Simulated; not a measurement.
# Calculations on GaNH4OCl2

Part 1: Relaxation

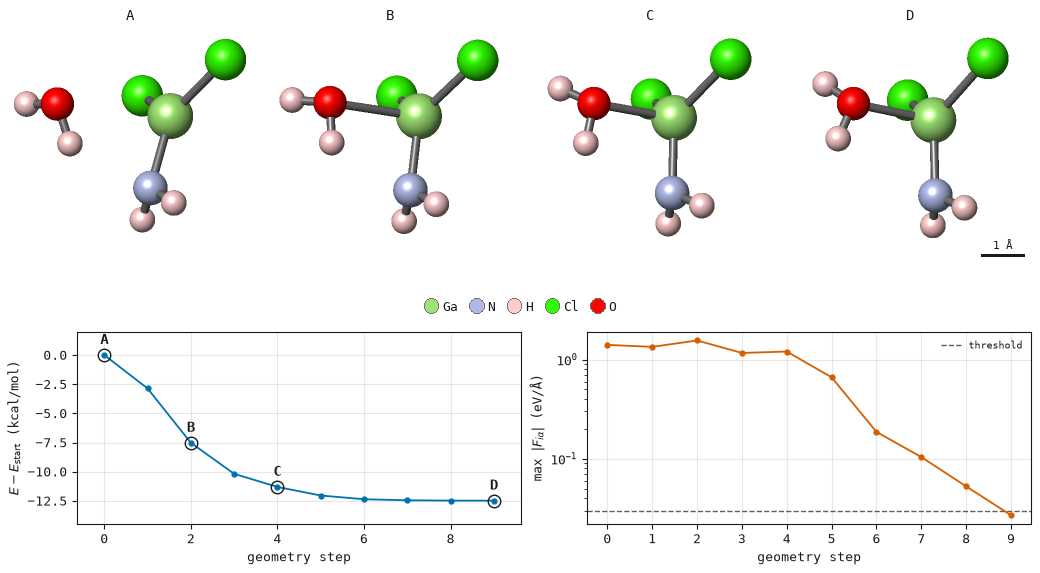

Frames of a relaxation of GaNH$_{4}$OCl$_{2}$, marked on the history of the run. A ball-and-stick model, seen at a tilt.

The run was meant to prepare an end point of a later path (reaction) calculation, from a guessed geometry; whether the relaxed structure still is that end point isn't judged here.

Theory: RHF/def2-SVP. (no spin polarisation; force threshold 0.03 eV/Å; at most 50 steps)

Q: What happens along the run?

A: After 9 geometry steps the energy has fallen by 12.5 kcal/mol. Largest force component: 1.4 eV/Å at the start, 0.027 eV/Å at the end. The atom that moves furthest after the best rigid fit is an H atom (0.65 Å). Largest moves by element: H 0.65 Å, Ga 0.46 Å, O 0.45 Å, Cl 0.43 Å, N 0.21 Å. Among the contacts that change: Ga–O 2.977 → 2.104 Å, Ga–N 1.887 → 1.836 Å, Cl–Ga 2.144 → 2.183 Å, Cl–Ga 2.138 → 2.168 Å. New bonds form, among them: Ga–O (2.98 → 2.10 Å). Among the angles between lasting bonds that change: Cl–Ga–Cl 120.8° → 116.5°, H–O–H 105.9° → 109.3°. The run took 23 s on 2 threads of Arm Neoverse V1, with other jobs on the host, peak memory 0.27 GiB. From step 0 to 2: the O atom moves most (0.38 Å), energy −7.53 kcal/mol. From step 2 to 4: an H atom moves most (0.33 Å), energy −3.78 kcal/mol. From step 4 to 9: an H atom moves most (0.22 Å), energy −1.18 kcal/mol.

Limits of the set-up: the start holds two separate molecules, 2.3 Å apart at their closest, whose relative position is a soft coordinate and is computed without a dispersion correction; Hartree-Fock leaves out electron correlation.

Part 2: Relaxation

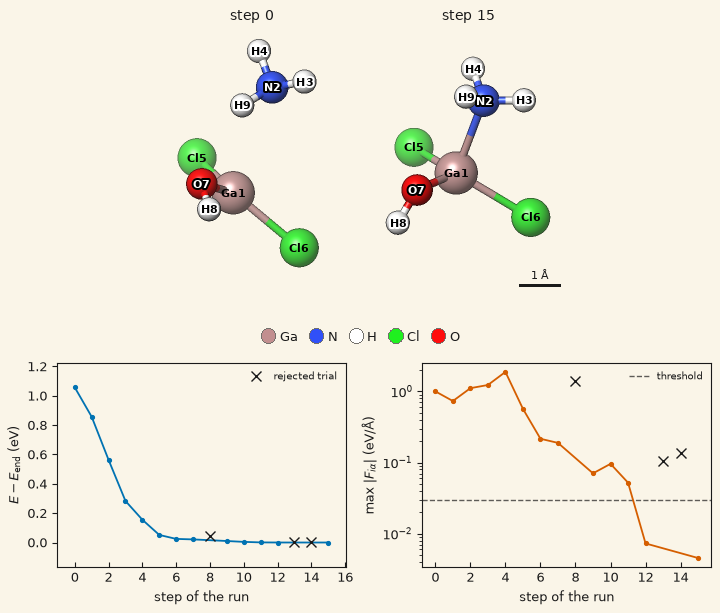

First and last geometry of a relaxation of GaNH$_{4}$OCl$_{2}$, with the history of the run. A ball-and-stick model, seen from a free direction.

The run was meant to prepare an end point of a later path (reaction) calculation, from a guessed geometry; whether the relaxed structure still is that end point isn't judged here.

Computed with RHF/def2-SVP. Settings: no spin polarisation; force threshold 0.03 eV/Å; at most 50 steps.

What do the curves and the structures tell?

Answer. It converged. The atom that moves furthest after the best rigid fit is Cl6 (0.89 Å). By element the largest moves are Cl 0.89 Å, H 0.83 Å, Ga 0.68 Å, N 0.38 Å, O 0.32 Å. Among the contacts that change: Ga1–N2 3.112 → 2.075 Å, Ga1–Cl5 2.132 → 2.182 Å, Ga1–Cl6 2.142 → 2.182 Å, N2–H9 1.029 → 1.010 Å. New bonds form, among them: Ga1–N2 (3.11 → 2.08 Å). Bond angles that change, for instance: Cl5–Ga1–Cl6 120.7° → 115.1°, Ga1–O7–H8 118.5° → 121.3°. Among other motions, groups turn about Ga1–O7 by about 70°. Over 12 accepted moves (15 points after the start) the energy falls by 1.057 eV. The largest force component goes from 1 to 0.0045 eV/Å. The line search rejected the trial steps at points 8, 13, 14 of the run, counted from 0. The forces were under the threshold at step 12 (counted from 0), but the run went on from there. Cost: 35 s on 2 threads of Arm Neoverse V1, with other jobs on the host, peak memory 0.27 GiB.

Limits of the set-up: the start holds two separate molecules, 2.2 Å apart at their closest, whose relative position is a soft coordinate and is computed without a dispersion correction; Hartree-Fock leaves out electron correlation.

Part 3: Path

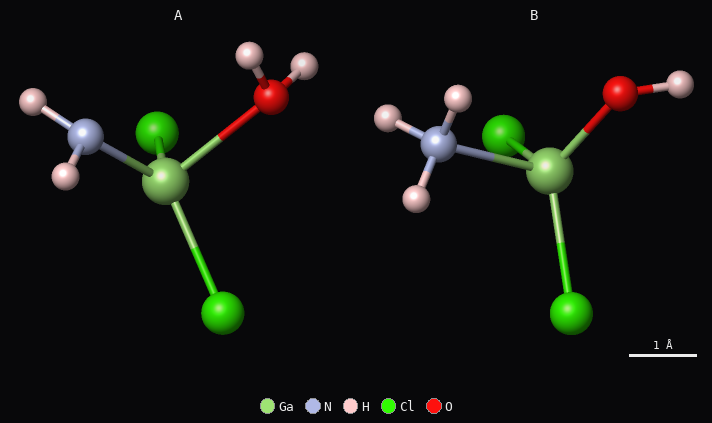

The two relaxed end points of a path for GaNH$_{4}$OCl$_{2}$. Style: ball-and-stick. Shown at a tilt.

All numbers below come from an electronic-structure code, RHF/def2-SVP.

Run with 7 movable images; climbing image; force threshold 0.05 eV/Å; iteration limit 60.

Start:
```xyz
9

Ga   -0.0545    0.1081    0.3723
N     0.0345   -0.2519    2.1706
H    -0.6424   -0.8804    2.5626
H     0.9312   -0.4412    2.5790
Cl    1.7657    0.2790   -0.7922
Cl   -1.8482   -0.5044   -0.7104
O    -0.6145    2.1216    0.6168
H    -1.3422    2.4663    0.1131
H    -0.7663    2.2847    1.5419
```

End:
```xyz
9

Ga   -0.2961    0.5404    0.1045
N    -0.0911    0.1261    2.1276
H    -0.7180   -0.6036    2.4305
H     0.8508   -0.1409    2.3695
Cl    1.7221    0.2126   -0.6573
Cl   -1.7773   -0.9258   -0.5416
O    -0.8366    2.2206    0.3617
H    -1.0677    2.7769   -0.3638
H    -0.3230    0.9754    2.6224
```

What barrier does the band find between them, and by what path?

Answer. Forward barrier 0.60 eV, backward barrier 1.37 eV, with image 3 at the top; the reaction energy is −0.77 eV. A hydrogen atom shifts from one atom to another. Breaking: O7–H9 (0.95 → 1.17 at the top → 2.63 Å). Forming: N2–H9 (2.73 → 1.35 at the top → 1.01 Å). The band converged in 11 iterations. The largest component of the band force went from 4.9 to 0.037 eV/Å. The climbing image converged on the top of the path. Its vibrational analysis gives one imaginary mode (1640i cm⁻¹), as a transition state must have.

Energies of the converged images:

```csv
image,path (Å),E (eV)
0,0.00,0.000
1,0.48,0.033
2,0.96,0.174
3,1.44,0.600
4,1.81,-0.066
5,2.17,-0.508
6,2.54,-0.678
7,2.90,-0.753
8,3.26,-0.773
```

The geometry at the top of the path:

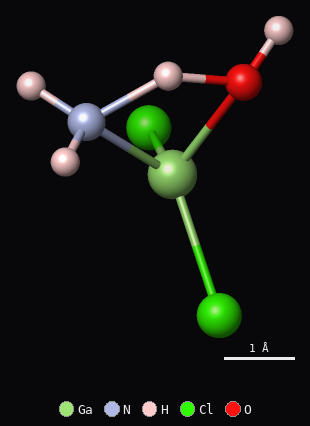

Limits of the set-up: Hartree-Fock leaves out electron correlation.

The run took 2.6 min on 2 threads of Arm Neoverse V1, with other jobs on the host, peak memory 0.27 GiB.
